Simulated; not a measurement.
Run report: CH4BClF2Si, geometry relaxation

CH4BClF2Si, set up with RKS BHLYP-D4/STO-3G.

It belongs to a series of runs on one base structure; here: start relaxed.

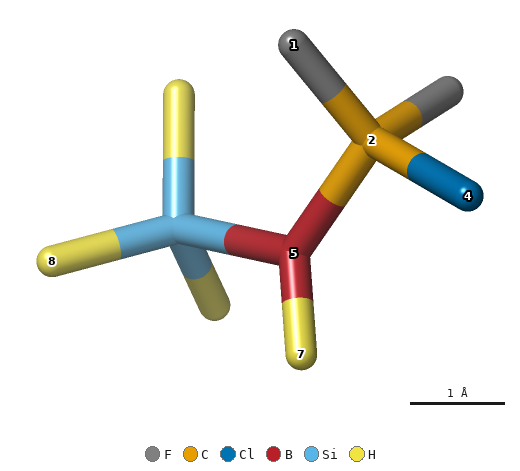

*The starting structure (stick view, seen at a tilt; atoms are numbered from 1 in the order of the input).*

Bond lengths as drawn: B–C 1.58 Å, B–H 1.18 Å, B–Si 1.96 Å, C–Cl 1.75 Å, C–F 1.36 to 1.38 Å and H–Si 1.45 to 1.49 Å.

## Outcome

| quantity | value |
| --- | --- |
| outcome | refused by the program |
| hardware | 1 thread of Arm Neoverse V2, 24 GiB of memory available, shared host |

The program refused the input: “YAML parse error: error: line 17 column 7: hamiltonian.xc: unknown variant `bhlyp`, expected one of `lda`, `lda-pw`, `pw92`, `pbe`, `pbesol`, `rpbe`, `revpbe`, `blyp`, `pbe0`, `revpbe0`, `b3lyp`, `b3lyp5`, `hse06`, `wpbeh`, `hiss`, `lc_wpbe`, `cam_b3lyp`, `hf`, `r2scan`, `r2scanh`, `r2scan0`, `r2scan50` --> …”

## Input file
```yaml
crystal:
  periodic: [false, false, false]
  atoms:
    - { symbol: F, position_ang: [-1.6188, -1.3642, -0.0372] }
    - { symbol: C, position_ang: [-0.7959, -0.7994, -0.9831] }
    - { symbol: F, position_ang: [0.1773, -1.7122, -1.2491] }
    - { symbol: Cl, position_ang: [-1.6015, -0.4536, -2.4943] }
    - { symbol: B, position_ang: [-0.1523, 0.54, -0.4373] }
    - { symbol: Si, position_ang: [0.8807, 0.5474, 1.2226] }
    - { symbol: H, position_ang: [-0.2751, 1.5721, -0.9895] }
    - { symbol: H, position_ang: [0.2851, 1.4376, 2.2017] }
    - { symbol: H, position_ang: [0.9351, -0.8203, 1.8008] }
    - { symbol: H, position_ang: [2.2485, 1.0015, 0.9683] }
basis:
  gaussian: { orbitals: STO-3G }
hamiltonian:
  xc: bhlyp
  dispersion: d4
relax:
  f_tol: 0.02
  max_steps: 40
```

Run as:
```bash
dft run input.yaml --threads 1 --pin off --max-ram 2048MiB --backend cpu --events-out ev --progress --plain --runs-dir out
```

## The program's output
```
Error: YAML parse error: error: line 17 column 7: hamiltonian.xc: unknown variant `bhlyp`, expected one of `lda`, `lda-pw`, `pw92`, `pbe`, `pbesol`, `rpbe`, `revpbe`, `blyp`, `pbe0`, `revpbe0`, `b3lyp`, `b3lyp5`, `hse06`, `wpbeh`, `hiss`, `lc_wpbe`, `cam_b3lyp`, `hf`, `r2scan`, `r2scanh`, `r2scan0`, `r2scan50`
  --> <input>:17:7
   |
15 |   gaussian: { orbitals: STO-3G }
16 | hamiltonian:
17 |   xc: bhlyp
   |       ^ hamiltonian.xc: unknown variant `bhlyp`, expected one of `lda`, `lda-pw`, `pw92`, `pbe`, `pbesol`, `rpbe`, `revpbe`, `blyp`, `pbe0`, `revpbe0`, `b3lyp`, `b3lyp5`, `hse06`, `wpbeh`, `hiss`, `lc_wpbe`, `cam_b3lyp`, `hf`, `r2scan`, `r2scanh`, `r2scan0`, `r2scan50`
18 |   dispersion: d4
19 | relax:
   |
```

The BHLYP-D4/STO-3G relaxation behind this (10 atoms in its input) lasted 0.01 s of wall time on one thread of Arm Neoverse V2. The machine was shared, so the time is rough. The program was a development build.
